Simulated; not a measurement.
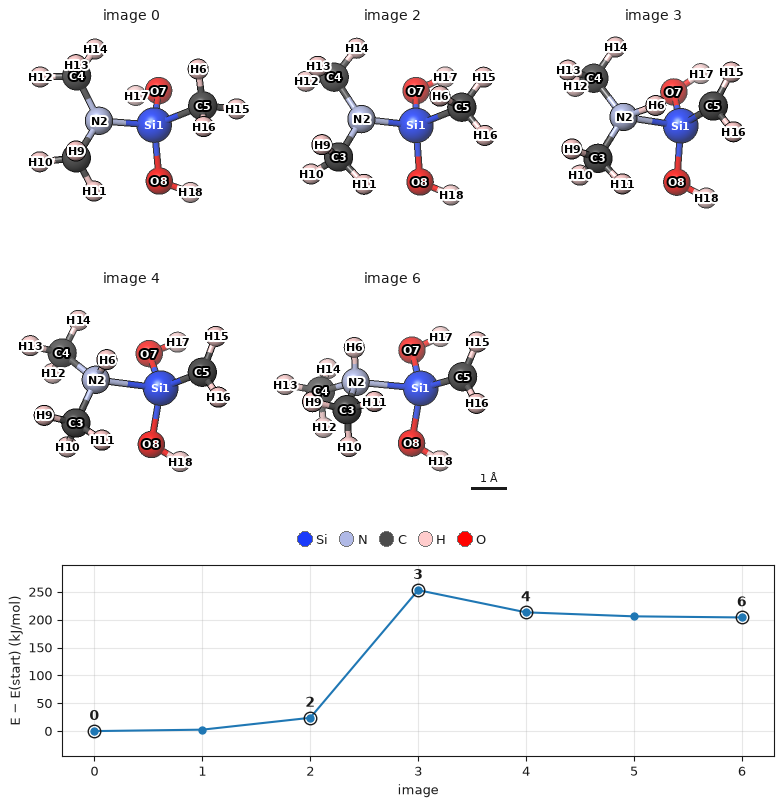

A nudged-elastic-band calculation for C₃H₁₁NO₂Si. Images are numbered from 0 (start) to 6 (end). Style: ball-and-stick. Shown at a tilt.

These are results of an electronic-structure code, RKS PBE0-D4/def2-SVP, not measurements. Run with 5 movable images; climbing image.

Read off the barrier and say what moves.

The energy climbs by 253.1 kJ/mol to image 3 and then falls by 49.1 kJ/mol, so the end point sits at +204.0 kJ/mol. A hydrogen atom shifts from one atom to another. Breaking: C5–H6 (1.09 → 1.67 at the top → 3.23 Å). Forming: N2–H6 (3.28 → 1.23 at the top → 1.02 Å). The band converged in 35 iterations. The largest component of the band force went from 3.9 to 0.033 eV/Å. The climbing image converged on the top of the path. The largest force component is 0.58 eV/Å at the start and 0.57 eV/Å at the end; unless such forces sit on atoms held in place, that end is no minimum, and the barrier measured from it can be far off.

The run behind this (18 atoms in its input) took 20 min (wall time) on 2 threads of AMD EPYC 7R13. Launch command: `dft run in.yaml --threads 2 --pin off --events-out ev --progress --plain --max-ram 20480MiB --backend cpu`. The host was shared with other jobs. The program was a development build.
